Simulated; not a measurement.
## Molecular dynamics, with input and output: GaH3 (part 1 of 3)

- system: GaH3
- method: RKS LDA/def2-SVP

It belongs to a series of runs on one base structure; here: dynamics from the highest image of the converged band.

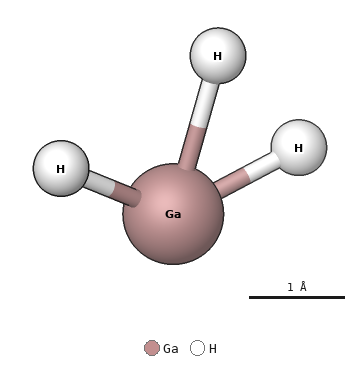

Fig. 1: The input geometry (ball-and-stick view, seen at a tilt). Sticks mark near contacts. Bond lengths as drawn: Ga–H 1.56 to 1.80 Å.

Input:
```yaml
crystal:
  periodic: [false, false, false]
  atoms:
    - { symbol: Ga, position_ang: [0.419293, 1.0e-06, -0.535927] }
    - { symbol: H, position_ang: [0.491157, -1.0e-06, 1.260094] }
    - { symbol: H, position_ang: [1.745195, 1.0e-06, 0.287513] }
    - { symbol: H, position_ang: [-1.077047, -1.0e-06, -0.10018] }
basis:
  gaussian: { orbitals: def2-SVP }
hamiltonian:
  xc: lda
md:
  timestep: 0.5
  n_steps: 200
  ensemble: nve
  temperature: 100.0
  initial_velocities: maxwell_boltzmann
  seed: 8686
```

Machine: 1 thread of Arm Neoverse V1, 24 GiB of memory available, shared host.

Run as:
```bash
dft run input.yaml --threads 1 --pin off --max-ram 2048MiB --backend cpu --events-out ev --progress --plain --runs-dir out
```

Log:
```
Engine: dft, aarch64-unknown-linux-gnu
Functional definition: SPW92
  exchange = slater_x
  correlation = pw_c
529 factors; their error is unknown
mean field evaluation 1: about -52331.5280 eV, gradient 3.3e1 eV
mean field evaluation 2: about -52327.2438 eV, gradient 5.1e1 eV
mean field evaluation 4: about -52333.3630 eV, gradient 4.6e0 eV
mean field evaluation 8: about -52333.4701 eV, gradient 3.4e-2 eV
mean field -52333.47012664 eV, -1923.2195542539 hartree, gradient 2.5e-5 eV, S^2 0.000000; 0 other end points of the search recorded, 0 dependent functions left out
the calculation of the forces begins
reference -52333.47015532 eV, -1923.2195553078 hartree; 17, 17 occupied and 30, 30 virtual orbitals, 529 factors
md step     0: t =     0.00 fs  T =   100.0 K  F+E_penalty+E_count = -52333.47012664 eV  E_kin = 0.025852 eV  conserved = -52333.44427464 eV  (25 SCF iters)
these checks for a lower state are left out or cut short: starts, cluster_reference, orbital_swaps, neighbouring_geometries, increment
529 factors; their error is unknown
mean field evaluation 16: about -52333.4913 eV, gradient 3.1e-1 eV
mean field -52333.46988607 eV, -1923.2195454131 hartree, gradient 7.6e-6 eV, S^2 0.000000; 0 other end points of the search recorded, 0 dependent functions left out
the calculation of the forces begins
reference -52333.46991475 eV, -1923.2195464669 hartree; 17, 17 occupied and 30, 30 virtual orbitals, 529 factors
md step     1: t =     0.50 fs  T =    99.1 K  F+E_penalty+E_count = -52333.46988607 eV  E_kin = 0.025612 eV  conserved = -52333.44427389 eV  (28 SCF iters)
[... from here on the SCF iterations and repeated set-up lines of each step are left out, up to the last step ...]
md step     2: t =     1.00 fs  T =    96.4 K  F+E_penalty+E_count = -52333.46919986 eV  E_kin = 0.024929 eV  conserved = -52333.44427120 eV  (28 SCF iters)
md step     3: t =     1.50 fs  T =    92.2 K  F+E_penalty+E_count = -52333.46811467 eV  E_kin = 0.023848 eV  conserved = -52333.44426639 eV  (28 SCF iters)
md step     4: t =     2.00 fs  T =    86.8 K  F+E_penalty+E_count = -52333.46670766 eV  E_kin = 0.022448 eV  conserved = -52333.44426012 eV  (28 SCF iters)
md step     5: t =     2.50 fs  T =    80.6 K  F+E_penalty+E_count = -52333.46507816 eV  E_kin = 0.020825 eV  conserved = -52333.44425309 eV  (28 SCF iters)
md step     6: t =     3.00 fs  T =    73.9 K  F+E_penalty+E_count = -52333.46333812 eV  E_kin = 0.019092 eV  conserved = -52333.44424589 eV  (28 SCF iters)
md step     7: t =     3.50 fs  T =    67.2 K  F+E_penalty+E_count = -52333.46160215 eV  E_kin = 0.017363 eV  conserved = -52333.44423915 eV  (27 SCF iters)
md step     8: t =     4.00 fs  T =    60.9 K  F+E_penalty+E_count = -52333.45997747 eV  E_kin = 0.015744 eV  conserved = -52333.44423340 eV  (28 SCF iters)
md step     9: t =     4.50 fs  T =    55.4 K  F+E_penalty+E_count = -52333.45855526 eV  E_kin = 0.014326 eV  conserved = -52333.44422906 eV  (27 SCF iters)
md step    10: t =     5.00 fs  T =    51.0 K  F+E_penalty+E_count = -52333.45740411 eV  E_kin = 0.013178 eV  conserved = -52333.44422637 eV  (28 SCF iters)
md step    11: t =     5.50 fs  T =    47.7 K  F+E_penalty+E_count = -52333.45656629 eV  E_kin = 0.012341 eV  conserved = -52333.44422538 eV  (28 SCF iters)
md step    12: t =     6.00 fs  T =    45.8 K  F+E_penalty+E_count = -52333.45605711 eV  E_kin = 0.011831 eV  conserved = -52333.44422592 eV  (28 SCF iters)
md step    13: t =     6.50 fs  T =    45.0 K  F+E_penalty+E_count = -52333.45586759 eV  E_kin = 0.011640 eV  conserved = -52333.44422764 eV  (28 SCF iters)
md step    14: t =     7.00 fs  T =    45.4 K  F+E_penalty+E_count = -52333.45597009 eV  E_kin = 0.011740 eV  conserved = -52333.44423004 eV  (28 SCF iters)
md step    15: t =     7.50 fs  T =    46.8 K  F+E_penalty+E_count = -52333.45632615 eV  E_kin = 0.012094 eV  conserved = -52333.44423233 eV  (27 SCF iters)
md step    16: t =     8.00 fs  T =    49.0 K  F+E_penalty+E_count = -52333.45689683 eV  E_kin = 0.012663 eV  conserved = -52333.44423425 eV  (28 SCF iters)
md step    17: t =     8.50 fs  T =    51.9 K  F+E_penalty+E_count = -52333.45765161 eV  E_kin = 0.013417 eV  conserved = -52333.44423504 eV  (28 SCF iters)
md step    18: t =     9.00 fs  T =    55.5 K  F+E_penalty+E_count = -52333.45857834 eV  E_kin = 0.014344 eV  conserved = -52333.44423431 eV  (24 SCF iters)
md step    19: t =     9.50 fs  T =    59.8 K  F+E_penalty+E_count = -52333.45969005 eV  E_kin = 0.015458 eV  conserved = -52333.44423171 eV  (28 SCF iters)
md step    20: t =    10.00 fs  T =    65.0 K  F+E_penalty+E_count = -52333.46102920 eV  E_kin = 0.016802 eV  conserved = -52333.44422717 eV  (28 SCF iters)
md step    21: t =    10.50 fs  T =    71.4 K  F+E_penalty+E_count = -52333.46266840 eV  E_kin = 0.018447 eV  conserved = -52333.44422093 eV  (28 SCF iters)
md step    22: t =    11.00 fs  T =    79.3 K  F+E_penalty+E_count = -52333.46470722 eV  E_kin = 0.020494 eV  conserved = -52333.44421338 eV  (27 SCF iters)
md step    23: t =    11.50 fs  T =    89.2 K  F+E_penalty+E_count = -52333.46726624 eV  E_kin = 0.023061 eV  conserved = -52333.44420502 eV  (26 SCF iters)
md step    24: t =    12.00 fs  T =   101.7 K  F+E_penalty+E_count = -52333.47047921 eV  E_kin = 0.026283 eV  conserved = -52333.44419636 eV  (24 SCF iters)
md step    25: t =    12.50 fs  T =   117.2 K  F+E_penalty+E_count = -52333.47448497 eV  E_kin = 0.030297 eV  conserved = -52333.44418783 eV  (24 SCF iters)
md step    26: t =    13.00 fs  T =   136.3 K  F+E_penalty+E_count = -52333.47942078 eV  E_kin = 0.035241 eV  conserved = -52333.44417971 eV  (24 SCF iters)
md step    27: t =    13.50 fs  T =   159.5 K  F+E_penalty+E_count = -52333.48541870 eV  E_kin = 0.041247 eV  conserved = -52333.44417202 eV  (24 SCF iters)
md step    28: t =    14.00 fs  T =   187.4 K  F+E_penalty+E_count = -52333.49260590 eV  E_kin = 0.048441 eV  conserved = -52333.44416448 eV  (23 SCF iters)
md step    29: t =    14.50 fs  T =   220.3 K  F+E_penalty+E_count = -52333.50110921 eV  E_kin = 0.056953 eV  conserved = -52333.44415659 eV  (22 SCF iters)
md step    30: t =    15.00 fs  T =   258.8 K  F+E_penalty+E_count = -52333.51106359 eV  E_kin = 0.066916 eV  conserved = -52333.44414767 eV  (23 SCF iters)
md step    31: t =    15.50 fs  T =   303.6 K  F+E_penalty+E_count = -52333.52262312 eV  E_kin = 0.078486 eV  conserved = -52333.44413699 eV  (23 SCF iters)
md step    32: t =    16.00 fs  T =   355.3 K  F+E_penalty+E_count = -52333.53597317 eV  E_kin = 0.091849 eV  conserved = -52333.44412386 eV  (23 SCF iters)
md step    33: t =    16.50 fs  T =   414.8 K  F+E_penalty+E_count = -52333.55134168 eV  E_kin = 0.107234 eV  conserved = -52333.44410775 eV  (23 SCF iters)
md step    34: t =    17.00 fs  T =   483.2 K  F+E_penalty+E_count = -52333.56900814 eV  E_kin = 0.124920 eV  conserved = -52333.44408839 eV  (22 SCF iters)
md step    35: t =    17.50 fs  T =   561.8 K  F+E_penalty+E_count = -52333.58930881 eV  E_kin = 0.145243 eV  conserved = -52333.44406584 eV  (23 SCF iters)
md step    36: t =    18.00 fs  T =   652.2 K  F+E_penalty+E_count = -52333.61263724 eV  E_kin = 0.168597 eV  conserved = -52333.44404035 eV  (22 SCF iters)
md step    37: t =    18.50 fs  T =   755.9 K  F+E_penalty+E_count = -52333.63944016 eV  E_kin = 0.195428 eV  conserved = -52333.44401264 eV  (23 SCF iters)
md step    38: t =    19.00 fs  T =   875.1 K  F+E_penalty+E_count = -52333.67020796 eV  E_kin = 0.226224 eV  conserved = -52333.44398372 eV  (25 SCF iters)
md step    39: t =    19.50 fs  T =  1011.5 K  F+E_penalty+E_count = -52333.70546050 eV  E_kin = 0.261506 eV  conserved = -52333.44395478 eV  (23 SCF iters)
md step    40: t =    20.00 fs  T =  1167.4 K  F+E_penalty+E_count = -52333.74572882 eV  E_kin = 0.301801 eV  conserved = -52333.44392775 eV  (23 SCF iters)
md step    41: t =    20.50 fs  T =  1344.7 K  F+E_penalty+E_count = -52333.79153086 eV  E_kin = 0.347626 eV  conserved = -52333.44390454 eV  (23 SCF iters)
md step    42: t =    21.00 fs  T =  1545.2 K  F+E_penalty+E_count = -52333.84334349 eV  E_kin = 0.399456 eV  conserved = -52333.44388741 eV  (23 SCF iters)
md step    43: t =    21.50 fs  T =  1770.4 K  F+E_penalty+E_count = -52333.90156964 eV  E_kin = 0.457690 eV  conserved = -52333.44387941 eV  (23 SCF iters)
md step    44: t =    22.00 fs  T =  2021.6 K  F+E_penalty+E_count = -52333.96649937 eV  E_kin = 0.522616 eV  conserved = -52333.44388358 eV  (22 SCF iters)
md step    45: t =    22.50 fs  T =  2299.1 K  F+E_penalty+E_count = -52334.03826747 eV  E_kin = 0.594365 eV  conserved = -52333.44390293 eV  (23 SCF iters)
md step    46: t =    23.00 fs  T =  2602.8 K  F+E_penalty+E_count = -52334.11680807 eV  E_kin = 0.672867 eV  conserved = -52333.44394151 eV  (22 SCF iters)
md step    47: t =    23.50 fs  T =  2931.3 K  F+E_penalty+E_count = -52334.20180460 eV  E_kin = 0.757802 eV  conserved = -52333.44400221 eV  (21 SCF iters)
md step    48: t =    24.00 fs  T =  3282.4 K  F+E_penalty+E_count = -52334.29264750 eV  E_kin = 0.848560 eV  conserved = -52333.44408717 eV  (21 SCF iters)
md step    49: t =    24.50 fs  T =  3652.4 K  F+E_penalty+E_count = -52334.38840375 eV  E_kin = 0.944207 eV  conserved = -52333.44419707 eV  (21 SCF iters)
md step    50: t =    25.00 fs  T =  4036.3 K  F+E_penalty+E_count = -52334.48780405 eV  E_kin = 1.043472 eV  conserved = -52333.44433178 eV  (22 SCF iters)
md step    51: t =    25.50 fs  T =  4428.1 K  F+E_penalty+E_count = -52334.58924929 eV  E_kin = 1.144761 eV  conserved = -52333.44448785 eV  (22 SCF iters)
md step    52: t =    26.00 fs  T =  4820.5 K  F+E_penalty+E_count = -52334.69085631 eV  E_kin = 1.246198 eV  conserved = -52333.44465840 eV  (22 SCF iters)
md step    53: t =    26.50 fs  T =  5205.5 K  F+E_penalty+E_count = -52334.79054935 eV  E_kin = 1.345714 eV  conserved = -52333.44483543 eV  (21 SCF iters)
md step    54: t =    27.00 fs  T =  5574.7 K  F+E_penalty+E_count = -52334.88617811 eV  E_kin = 1.441169 eV  conserved = -52333.44500954 eV  (21 SCF iters)
md step    55: t =    27.50 fs  T =  5920.1 K  F+E_penalty+E_count = -52334.97564737 eV  E_kin = 1.530474 eV  conserved = -52333.44517380 eV  (21 SCF iters)
md step    56: t =    28.00 fs  T =  6234.4 K  F+E_penalty+E_count = -52335.05702874 eV  E_kin = 1.611710 eV  conserved = -52333.44531910 eV  (21 SCF iters)
md step    57: t =    28.50 fs  T =  6511.0 K  F+E_penalty+E_count = -52335.12866654 eV  E_kin = 1.683225 eV  conserved = -52333.44544147 eV  (21 SCF iters)
md step    58: t =    29.00 fs  T =  6744.9 K  F+E_penalty+E_count = -52335.18924173 eV  E_kin = 1.743703 eV  conserved = -52333.44553882 eV  (21 SCF iters)
md step    59: t =    29.50 fs  T =  6932.5 K  F+E_penalty+E_count = -52335.23779213 eV  E_kin = 1.792179 eV  conserved = -52333.44561323 eV  (21 SCF iters)
md step    60: t =    30.00 fs  T =  7071.1 K  F+E_penalty+E_count = -52335.27368620 eV  E_kin = 1.828020 eV  conserved = -52333.44566607 eV  (21 SCF iters)
md step    61: t =    30.50 fs  T =  7159.5 K  F+E_penalty+E_count = -52335.29657758 eV  E_kin = 1.850876 eV  conserved = -52333.44570116 eV  (22 SCF iters)
md step    62: t =    31.00 fs  T =  7197.2 K  F+E_penalty+E_count = -52335.30633945 eV  E_kin = 1.860617 eV  conserved = -52333.44572208 eV  (21 SCF iters)
md step    63: t =    31.50 fs  T =  7184.3 K  F+E_penalty+E_count = -52335.30301138 eV  E_kin = 1.857280 eV  conserved = -52333.44573092 eV  (21 SCF iters)
md step    64: t =    32.00 fs  T =  7121.5 K  F+E_penalty+E_count = -52335.28676675 eV  E_kin = 1.841039 eV  conserved = -52333.44572814 eV  (21 SCF iters)
md step    65: t =    32.50 fs  T =  7009.9 K  F+E_penalty+E_count = -52335.25790364 eV  E_kin = 1.812189 eV  conserved = -52333.44571445 eV  (20 SCF iters)
md step    66: t =    33.00 fs  T =  6851.1 K  F+E_penalty+E_count = -52335.21684652 eV  E_kin = 1.771157 eV  conserved = -52333.44568972 eV  (21 SCF iters)
md step    67: t =    33.50 fs  T =  6647.5 K  F+E_penalty+E_count = -52335.16415509 eV  E_kin = 1.718501 eV  conserved = -52333.44565392 eV  (21 SCF iters)
md step    68: t =    34.00 fs  T =  6401.5 K  F+E_penalty+E_count = -52335.10052981 eV  E_kin = 1.654921 eV  conserved = -52333.44560905 eV  (22 SCF iters)
md step    69: t =    34.50 fs  T =  6116.5 K  F+E_penalty+E_count = -52335.02679974 eV  E_kin = 1.581244 eV  conserved = -52333.44555605 eV  (22 SCF iters)
md step    70: t =    35.00 fs  T =  5796.1 K  F+E_penalty+E_count = -52334.94391210 eV  E_kin = 1.498416 eV  conserved = -52333.44549655 eV  (22 SCF iters)
md step    71: t =    35.50 fs  T =  5444.4 K  F+E_penalty+E_count = -52334.85292020 eV  E_kin = 1.407490 eV  conserved = -52333.44543042 eV  (21 SCF iters)
md step    72: t =    36.00 fs  T =  5065.9 K  F+E_penalty+E_count = -52334.75498363 eV  E_kin = 1.309627 eV  conserved = -52333.44535652 eV  (21 SCF iters)
md step    73: t =    36.50 fs  T =  4665.5 K  F+E_penalty+E_count = -52334.65138481 eV  E_kin = 1.206112 eV  conserved = -52333.44527263 eV  (21 SCF iters)
md step    74: t =    37.00 fs  T =  4248.7 K  F+E_penalty+E_count = -52334.54355805 eV  E_kin = 1.098381 eV  conserved = -52333.44517661 eV  (21 SCF iters)
md step    75: t =    37.50 fs  T =  3822.0 K  F+E_penalty+E_count = -52334.43311866 eV  E_kin = 0.988052 eV  conserved = -52333.44506690 eV  (22 SCF iters)
md step    76: t =    38.00 fs  T =  3392.1 K  F+E_penalty+E_count = -52334.32187836 eV  E_kin = 0.876934 eV  conserved = -52333.44494401 eV  (22 SCF iters)
md step    77: t =    38.50 fs  T =  2967.0 K  F+E_penalty+E_count = -52334.21183113 eV  E_kin = 0.767020 eV  conserved = -52333.44481158 eV  (23 SCF iters)
md step    78: t =    39.00 fs  T =  2554.7 K  F+E_penalty+E_count = -52334.10510411 eV  E_kin = 0.660430 eV  conserved = -52333.44467435 eV  (23 SCF iters)
md step    79: t =    39.50 fs  T =  2163.6 K  F+E_penalty+E_count = -52334.00388555 eV  E_kin = 0.559346 eV  conserved = -52333.44453947 eV  (23 SCF iters)
md step    80: t =    40.00 fs  T =  1802.2 K  F+E_penalty+E_count = -52333.91032857 eV  E_kin = 0.465915 eV  conserved = -52333.44441386 eV  (24 SCF iters)
md step    81: t =    40.50 fs  T =  1478.2 K  F+E_penalty+E_count = -52333.82645745 eV  E_kin = 0.382155 eV  conserved = -52333.44430293 eV  (24 SCF iters)
md step    82: t =    41.00 fs  T =  1198.8 K  F+E_penalty+E_count = -52333.75410867 eV  E_kin = 0.309902 eV  conserved = -52333.44420696 eV  (24 SCF iters)
md step    83: t =    41.50 fs  T =   970.2 K  F+E_penalty+E_count = -52333.69494165 eV  E_kin = 0.250823 eV  conserved = -52333.44411840 eV  (24 SCF iters)
md step    84: t =    42.00 fs  T =   798.8 K  F+E_penalty+E_count = -52333.65054399 eV  E_kin = 0.206516 eV  conserved = -52333.44402783 eV  (25 SCF iters)
md step    85: t =    42.50 fs  T =   691.1 K  F+E_penalty+E_count = -52333.62259546 eV  E_kin = 0.178675 eV  conserved = -52333.44392088 eV  (25 SCF iters)
md step    86: t =    43.00 fs  T =   654.8 K  F+E_penalty+E_count = -52333.61305643 eV  E_kin = 0.169268 eV  conserved = -52333.44378847 eV  (25 SCF iters)
md step    87: t =    43.50 fs  T =   698.8 K  F+E_penalty+E_count = -52333.62427653 eV  E_kin = 0.180644 eV  conserved = -52333.44363248 eV  (25 SCF iters)
md step    88: t =    44.00 fs  T =   833.4 K  F+E_penalty+E_count = -52333.65893025 eV  E_kin = 0.215457 eV  conserved = -52333.44347281 eV  (24 SCF iters)
md step    89: t =    44.50 fs  T =  1068.9 K  F+E_penalty+E_count = -52333.71968932 eV  E_kin = 0.276342 eV  conserved = -52333.44334714 eV  (22 SCF iters)
md step    90: t =    45.00 fs  T =  1413.1 K  F+E_penalty+E_count = -52333.80861275 eV  E_kin = 0.365303 eV  conserved = -52333.44330992 eV  (22 SCF iters)
md step    91: t =    45.50 fs  T =  1867.9 K  F+E_penalty+E_count = -52333.92631351 eV  E_kin = 0.482896 eV  conserved = -52333.44341756 eV  (21 SCF iters)
md step    92: t =    46.00 fs  T =  2426.9 K  F+E_penalty+E_count = -52334.07111004 eV  E_kin = 0.627400 eV  conserved = -52333.44370972 eV  (20 SCF iters)
md step    93: t =    46.50 fs  T =  3072.3 K  F+E_penalty+E_count = -52334.23844860 eV  E_kin = 0.794258 eV  conserved = -52333.44419035 eV  (21 SCF iters)
md step    94: t =    47.00 fs  T =  3775.5 K  F+E_penalty+E_count = -52334.42086543 eV  E_kin = 0.976047 eV  conserved = -52333.44481868 eV  (21 SCF iters)
md step    95: t =    47.50 fs  T =  4499.0 K  F+E_penalty+E_count = -52334.60860669 eV  E_kin = 1.163086 eV  conserved = -52333.44552086 eV  (21 SCF iters)
md step    96: t =    48.00 fs  T =  5201.0 K  F+E_penalty+E_count = -52334.79076617 eV  E_kin = 1.344561 eV  conserved = -52333.44620517 eV  (21 SCF iters)
md step    97: t =    48.50 fs  T =  5840.5 K  F+E_penalty+E_count = -52334.95668308 eV  E_kin = 1.509898 eV  conserved = -52333.44678537 eV  (21 SCF iters)
md step    98: t =    49.00 fs  T =  6382.8 K  F+E_penalty+E_count = -52335.09726783 eV  E_kin = 1.650072 eV  conserved = -52333.44719545 eV  (21 SCF iters)
md step    99: t =    49.50 fs  T =  6802.6 K  F+E_penalty+E_count = -52335.20600040 eV  E_kin = 1.758597 eV  conserved = -52333.44740360 eV  (21 SCF iters)
md step   100: t =    50.00 fs  T =  7086.6 K  F+E_penalty+E_count = -52335.27943445 eV  E_kin = 1.832024 eV  conserved = -52333.44741066 eV  (21 SCF iters)
md step   101: t =    50.50 fs  T =  7233.2 K  F+E_penalty+E_count = -52335.31718094 eV  E_kin = 1.869931 eV  conserved = -52333.44724947 eV  (21 SCF iters)
md step   102: t =    51.00 fs  T =  7250.9 K  F+E_penalty+E_count = -52335.32145487 eV  E_kin = 1.874490 eV  conserved = -52333.44696442 eV  (21 SCF iters)
md step   103: t =    51.50 fs  T =  7155.3 K  F+E_penalty+E_count = -52335.29640500 eV  E_kin = 1.849800 eV  conserved = -52333.44660475 eV  (21 SCF iters)
md step   104: t =    52.00 fs  T =  6967.2 K  F+E_penalty+E_count = -52335.24738076 eV  E_kin = 1.801167 eV  conserved = -52333.44621404 eV  (21 SCF iters)
md step   105: t =    52.50 fs  T =  6709.1 K  F+E_penalty+E_count = -52335.18026922 eV  E_kin = 1.734442 eV  conserved = -52333.44582684 eV  (21 SCF iters)
md step   106: t =    53.00 fs  T =  6403.8 K  F+E_penalty+E_count = -52335.10096447 eV  E_kin = 1.655499 eV  conserved = -52333.44546559 eV  (21 SCF iters)
md step   107: t =    53.50 fs  T =  6072.4 K  F+E_penalty+E_count = -52335.01498950 eV  E_kin = 1.569843 eV  conserved = -52333.44514681 eV  (21 SCF iters)
md step   108: t =    54.00 fs  T =  5734.0 K  F+E_penalty+E_count = -52334.92724447 eV  E_kin = 1.482367 eV  conserved = -52333.44487797 eV  (21 SCF iters)
md step   109: t =    54.50 fs  T =  5404.7 K  F+E_penalty+E_count = -52334.84187740 eV  E_kin = 1.397216 eV  conserved = -52333.44466171 eV  (22 SCF iters)
```

Run time: the LDA/def2-SVP dynamics run behind this (4 atoms in its input) took 87 s of wall time on one thread of Arm Neoverse V1. The machine was shared with other jobs. The program was a development build.
